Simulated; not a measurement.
CH$_{7}$BO$_{2}$: several calculations on one system

## 1. Relaxation

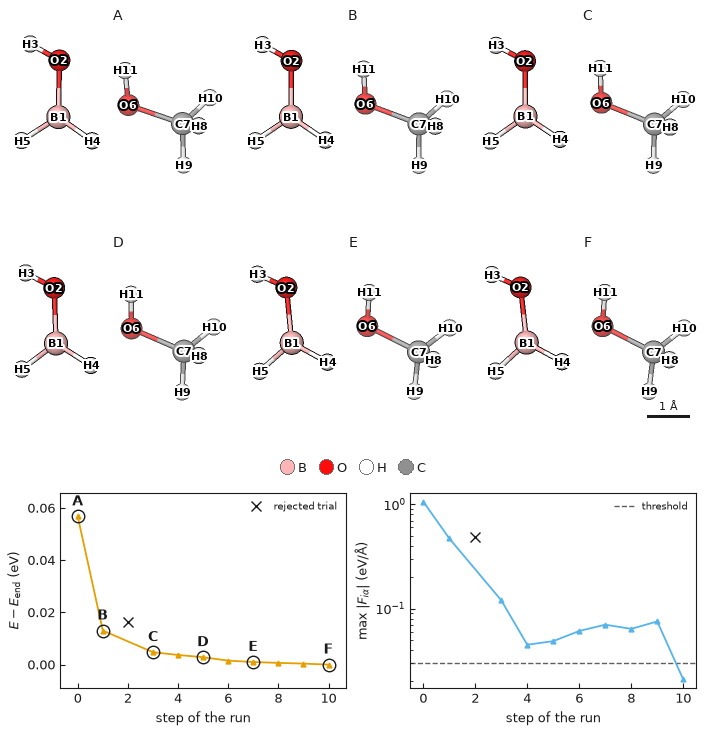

Frames of a relaxation of CH$_{7}$BO$_{2}$, marked on the history of the run. Style: ball-and-stick. Shown at a tilt.

The run was meant to prepare an end point of a later path (reaction) calculation, from a guessed geometry; whether the relaxed structure still is that end point isn't judged here.

Theory: RHF/def2-SVP. Set-up: no spin polarisation; force threshold 0.03 eV/Å; at most 50 steps.

> Describe the path.

Over 9 accepted moves (10 points after the start) the energy falls by 0.057 eV. The largest force component goes from 1.1 to 0.021 eV/Å. The line search rejected the trial step at point 2 of the run, counted from 0. H11 moves most after the best rigid fit: 0.27 Å. Largest moves by element: H 0.27 Å, O 0.22 Å, B 0.09 Å, C 0.06 Å. Among the contacts that change: B1–O2 1.379 → 1.349 Å, O6–H11 0.969 → 0.945 Å. Cost: 15 s on 1 thread of Arm Neoverse V2 (shared host), peak memory 0.14 GiB. From step 0 to 1: H11 moves most (0.11 Å), energy −0.044 eV. From step 1 to 3: H11 moves most (0.05 Å), energy −0.008 eV. From step 3 to 5: H8 moves most (0.05 Å), energy −0.002 eV. From step 5 to 7: H atoms move most (0.10 Å), energy −0.002 eV. From step 7 to 10: O6 moves most (0.03 Å), energy −0.001 eV.

Limits of the set-up: the start holds two separate molecules, 2.2 Å apart at their closest, whose relative position is a soft coordinate and is computed without a dispersion correction; Hartree-Fock leaves out electron correlation.

## 2. Relaxation

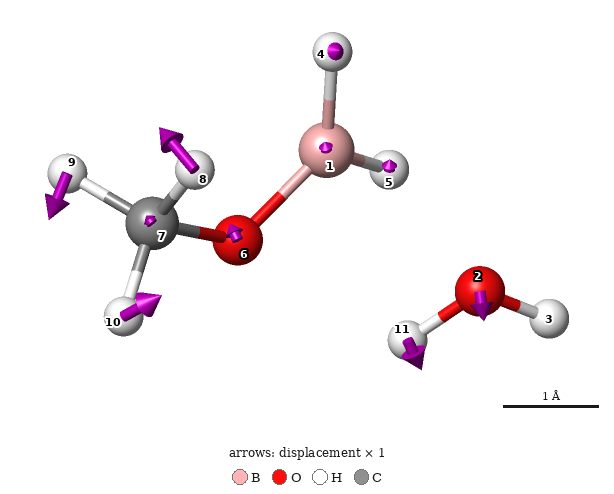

A relaxation of CH$_{7}$BO$_{2}$. The starting structure is drawn; purple arrows show the displacements, at their true length. The two geometries are superimposed by the best rigid fit.

The picture is a ball-and-stick view, seen from a free direction.

The run was meant to prepare an end point of a later path (reaction) calculation, from a guessed geometry; whether the relaxed structure still is that end point isn't judged here.

Theory: RHF/def2-SVP.

Input file:
```yaml
crystal:
  periodic: [false, false, false]
  atoms:
    - { symbol: B, position_ang: [0.137853, 0.597858, 0.025268] }
    - { symbol: O, position_ang: [-0.63534, -0.725401, 2.141028] }
    - { symbol: H, position_ang: [-1.376465, -1.2746, 1.932571] }
    - { symbol: H, position_ang: [1.255875, 0.179796, -0.098861] }
    - { symbol: H, position_ang: [-0.784371, 0.152201, -0.595983] }
    - { symbol: O, position_ang: [-0.107845, 1.702582, 0.805075] }
    - { symbol: C, position_ang: [0.9084, 2.374908, 1.493356] }
    - { symbol: H, position_ang: [1.680745, 1.68726, 1.839431] }
    - { symbol: H, position_ang: [1.367633, 3.129765, 0.853209] }
    - { symbol: H, position_ang: [0.472214, 2.878248, 2.355031] }
    - { symbol: H, position_ang: [-0.978799, 0.180884, 2.157675] }
basis:
  gaussian: { orbitals: def2-SVP }
hamiltonian:
  xc: hf
relax:
  f_tol: 0.03
  max_steps: 50
```

Run as
```bash
dft run input.yaml --threads 1 --pin off --max-ram 2048MiB --backend cpu --events-out ev --progress --plain --runs-dir out
```

**Atoms of which element are displaced furthest, and by how much?**

Hydrogen: up to 0.65 Å, against 0.32 Å for oxygen.

**What did the optimiser do to the structure, and how much energy did it gain?**

The atom that moves furthest after the best rigid fit is H8 (0.65 Å). By element the largest moves are H 0.65 Å, O 0.32 Å, B 0.11 Å, C 0.11 Å. Among the contacts that change: B1–O6 1.374 → 1.339 Å, O2–H11 0.969 → 0.947 Å. Among other motions, groups turn about O6–C7 by about 40°. Over 19 accepted moves (25 points after the start) the energy falls by 6.69 kJ/mol. The largest force component goes from 1.2 to 0.015 eV/Å. The line search rejected the trial steps at points 2, 5, 15, 20, 22, 24 of the run, counted from 0. The forces were under the threshold at step 19 (counted from 0), but the run went on from there. The run took 32 s on 1 thread of Arm Neoverse V2 (shared host), peak memory 0.15 GiB.

Limits of the set-up: the start holds two separate molecules, 2.2 Å apart at their closest, whose relative position is a soft coordinate and is computed without a dispersion correction; Hartree-Fock leaves out electron correlation.

## 3. Path

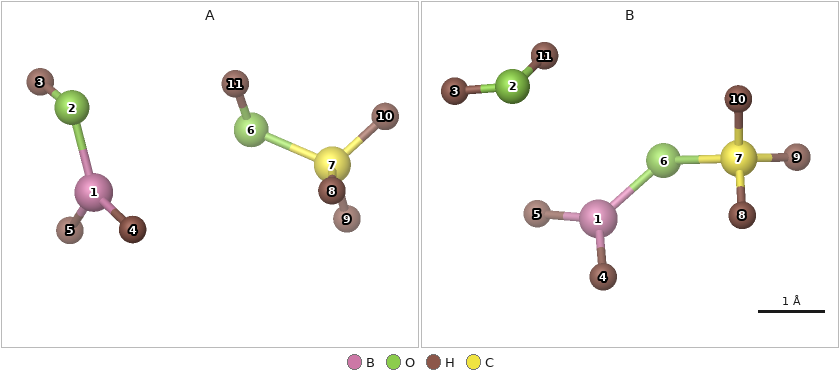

The two relaxed end points of a path for CH7BO2, made up at the start of BH3O and CH4O. The picture is a ball-and-stick view, seen at a tilt.

Level of theory: RHF/def2-SVP.

Run with 7 movable images; climbing image; force threshold 0.05 eV/Å; iteration limit 60.

Start:
```xyz
11

B     0.0034   -0.5359    0.1355
O    -0.8538   -1.0501    1.0417
H    -1.7592   -1.0163    0.7769
H     1.1721   -0.5726    0.4002
H    -0.3906   -0.1397   -0.9285
O    -0.2237    1.8386    1.5241
C     0.8763    2.6177    1.8770
H     1.7698    2.0125    2.0536
H     1.0833    3.2959    1.0514
H     0.6807    3.2193    2.7696
H    -0.4185    1.2144    2.2063
```

End:
```xyz
11

B     0.5136    0.5528    0.0828
O    -1.2926   -0.5601    2.0173
H    -1.7670   -1.1645    1.4663
H     1.5192   -0.0385    0.3766
H    -0.2341    0.1378   -0.7601
O     0.2276    1.7400    0.6325
C     1.0029    2.3520    1.6223
H     1.9388    1.8160    1.7847
H     1.2242    3.3755    1.3209
H     0.4462    2.3778    2.5595
H    -1.6390    0.2948    1.8049
```

> Predict the minimum-energy path and its barrier.

Forward barrier 1.17 eV, backward barrier 1.13 eV, with image 4 at the top; the reaction energy is +0.03 eV. Breaking: B1–O2 (1.35 → 1.56 at the top → 2.87 Å), O6–H11 (0.94 → 1.20 at the top → 2.64 Å). Forming: B1–O6 (2.76 → 1.55 at the top → 1.34 Å), O2–H11 (2.58 → 1.19 at the top → 0.95 Å). The band converged in 22 iterations. The largest component of the band force went from 9.8 to 0.023 eV/Å. The climbing image converged on the top of the path. Its vibrational analysis gives one imaginary mode (1767i cm⁻¹), as a transition state must have.

Energies of the converged images:

```json
{"image": "0", "path (Å)": "0.00", "E (eV)": "0.000"}
{"image": "1", "path (Å)": "0.59", "E (eV)": "0.005"}
{"image": "2", "path (Å)": "1.17", "E (eV)": "0.055"}
{"image": "3", "path (Å)": "1.76", "E (eV)": "0.276"}
{"image": "4", "path (Å)": "2.35", "E (eV)": "1.167"}
{"image": "5", "path (Å)": "3.33", "E (eV)": "0.159"}
{"image": "6", "path (Å)": "4.31", "E (eV)": "0.042"}
{"image": "7", "path (Å)": "5.29", "E (eV)": "0.041"}
{"image": "8", "path (Å)": "6.27", "E (eV)": "0.033"}
```

The geometry at the top of the path:

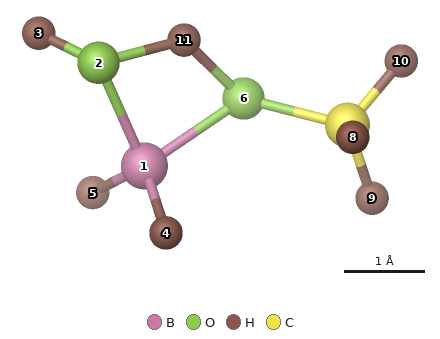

Limits of the set-up: the start holds two separate molecules, 2.6 Å apart at their closest, whose relative position is a soft coordinate and is computed without a dispersion correction; Hartree-Fock leaves out electron correlation.

Cost: 2.9 min on 1 thread of Arm Neoverse V2, on a shared host, peak memory 0.15 GiB.
